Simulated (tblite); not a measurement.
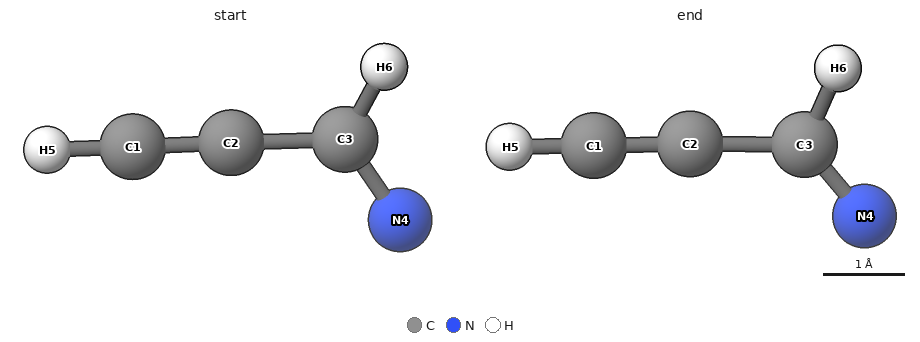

The structure of C3H2N (multiplicity 2) before (left) and after (right) a relaxation, at one scale.

A ball-and-stick model, seen at a tilt.

Theory: GFN2-xTB geometry optimisation, gas phase in tblite. 

### Summarise the run.

The largest move after the best rigid fit is that of H6, 0.080 Å. Largest moves by element: H 0.080 Å, N 0.075 Å, C 0.069 Å. Some distances before and after: C3–N4 1.289 → 1.226 Å, C1–C2 1.228 → 1.200 Å, C1–H5 1.066 → 1.050 Å, C3–H6 1.091 → 1.105 Å. Among the angles between lasting bonds that change: C2–C3–N4 121.0° → 128.5°, C2–C3–H6 117.8° → 111.3°. After 23 geometry steps the energy has fallen by 0.188 eV.

Time and hardware: the GFN2-xTB geometry optimisation behind this (6 atoms in its input) needed 0.04 s of wall time on one thread of Arm Neoverse V2, with a peak memory of 0.17 GiB. The host was shared with other jobs.
